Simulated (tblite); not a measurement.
## Dissociation calculation, with input and output: C3H4F2 (charge +1)

C3H4F2, charge +1, multiplicity 2, computed with IPEA1-xTB, U-SCC (tblite 0.8.0).

The geometry comes from this level: GFN2-xTB.

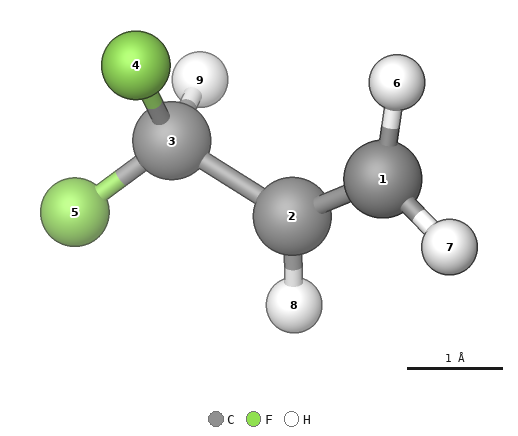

Fig. 1: The structure as given in the input (ball-and-stick view, seen at a tilt; atoms are numbered from 1 in the order of the input). Bond lengths as drawn: C–C 1.32 to 1.53 Å, C–F 1.32 Å and C–H 1.09 to 1.13 Å.

## Results in brief

| quantity | value |
| --- | --- |
| outcome | converged |
| total energy | −19.703425 hartree |
| basis functions | 33 |
| largest force | 2.020 eV/Å |
| hardware | 1 thread of Intel Xeon @ 2.50GHz (Skylake/Cascade Lake), 189 GiB of memory available, shared host |
| wall time | 0.75 s |
| peak memory | 0.069 GiB |

## Input (xtb_job.py)
```python
import json
import numpy as np
from tblite.interface import Calculator
from tblite.interface import symbols_to_numbers

geometry = """
C      0.690090    -0.202090     1.210050
C      0.535000     0.214820    -0.034680
C     -0.749130     0.057690    -0.844790
F     -1.487920    -0.978200    -0.481770
F     -0.547020     0.010950    -2.148120
H     -0.113530    -0.454490     1.898810
H      1.683960    -0.370800     1.627580
H      1.308630     0.719020    -0.615400
H     -1.320080     1.003090    -0.611670
"""
lines = [l.split() for l in geometry.strip().splitlines()]
symbols = [l[0] for l in lines]
numbers = np.array(symbols_to_numbers(symbols))
positions = np.array([l[1:4] for l in lines], float) / 0.52917721

def run(atoms, charge, uhf):
    xtb = Calculator("IPEA1-xTB", numbers[atoms], positions[atoms], charge=charge, uhf=uhf)
    xtb.set("verbosity", 0)
    xtb.add("spin-polarization", 1.0)
    return xtb.singlepoint()

sp = run(list(range(len(numbers))), 1, 1)
a, b = [0, 1, 2, 3, 4, 6, 7, 8], [5]  # atoms on either side of the bond
channels = [[1, 0, 0, 1]]  # charge and unpaired electrons of a, then of b
print(f"whole molecule: E = {sp.get('energy'):.8f} Eh")
print("fragment a:", " ".join(symbols[i] for i in a), "  fragment b:", " ".join(symbols[i] for i in b))
de = []
for qa, na, qb, nb in channels:
    ea, eb = run(a, qa, na).get("energy"), run(b, qb, nb).get("energy")
    de.append(float(ea + eb - sp.get("energy")))
    print(f"a({qa:+d}, {na}) + b({qb:+d}, {nb}): E(a) = {ea:.6f}, E(b) = {eb:.6f} Eh, snapping energy {de[-1] * 627.5095:.3f} kcal/mol")
out = {k: np.asarray(sp.get(k)).tolist() for k in ("energy", "gradient", "charges", "dipole", "orbital-energies", "orbital-occupations")}
out.update(symbols=symbols, positions=(positions * 0.529177210903).tolist(), snap=de)
json.dump(out, open("results.json", "w"))
```

Command:
```bash
python xtb_job.py
```

## What the program printed
```
whole molecule: E = -19.70342451 Eh
fragment a: C C C F F H H H   fragment b: H
a(+1, 0) + b(+0, 1): E(a) = -19.040663, E(b) = -0.422487 Eh, snapping energy 150.775 kcal/mol
```

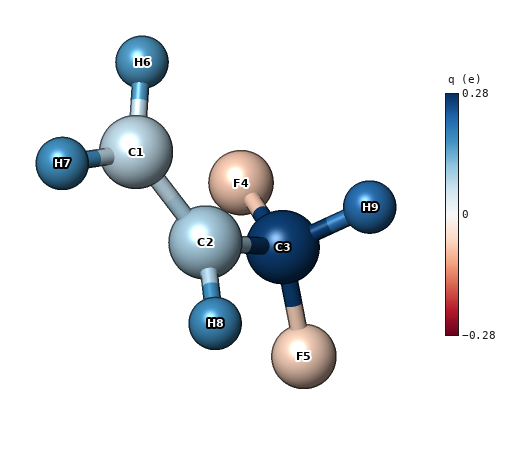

Fig. 2: Mulliken charges, as the colour of each atom (ball-and-stick view, seen at an oblique angle; atoms are numbered from 1 in the order of the input). By element: C +0.07 to +0.26, F −0.07 to −0.06 and H +0.16 to +0.21 e.
